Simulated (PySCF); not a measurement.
Coordinates of C₅H₃F₃, SMILES C#C/C(F)=C(\F)CF (Å):

```xyz
11

C      3.0555    -0.1733    -0.2273
C      1.8710    -0.2484     0.0195
C      0.4890    -0.3371     0.3194
F      0.1649    -1.0499     1.4038
C     -0.4938     0.2339    -0.4008
F     -0.1761     0.9472    -1.4740
C     -1.9442     0.1378    -0.1073
F     -2.4566     1.3638     0.2309
H      4.1053    -0.1044    -0.4484
H     -2.1058    -0.5733     0.7157
H     -2.4716    -0.2224    -1.0082
```

Simulated rotational absorption lines between 2 and 20 GHz at 3 K: rigid rotor with the equilibrium constants and dipole of one optimised conformer (PBE0-D3(BJ)/def2-SVP, PySCF 2.14.0), commonest isotopes; no centrifugal distortion, hyperfine structure, internal rotation or nuclear-spin weights; lines within 1 MHz of each other are summed. Lines of different type are drawn apart.

Question: What are the rotational constants, and what kind of rotor is it?

Answer: Rotational constants A, B, C = 3.753, 1.305, 1.027 GHz; Ray's κ = −0.80, an asymmetric top on the prolate side.

Question: Which dipole components drive the lines?

Answer:
|μa|, |μb|, |μc| = 1.13, 0.10, 1.26 D; a-type lines carry 60 % of the intensity in this range.

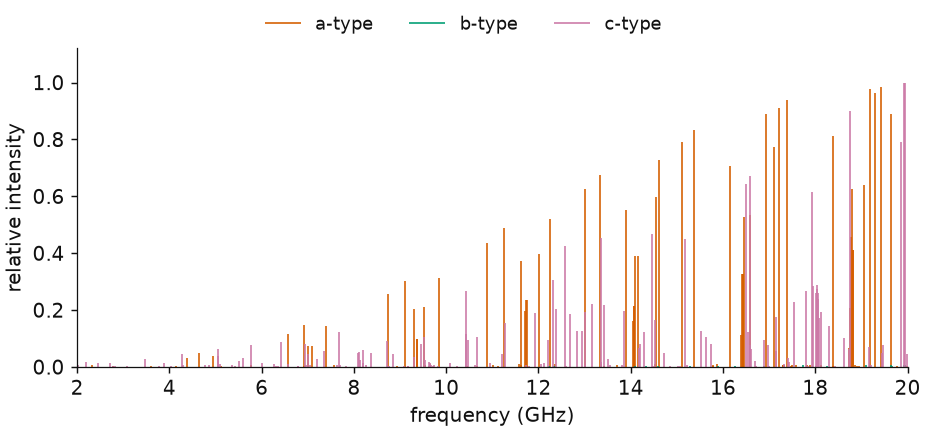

Note: coarse grid, loose stop and no frequency check, small forces are noise and the end may be a saddle.

The PBE0-D3(BJ)/def2-SVP geometry optimisation behind this (11 atoms in its input) needed 60 s of wall time on one thread of Arm Neoverse V2, with a peak memory of 0.52 GiB. The host was shared with other jobs.
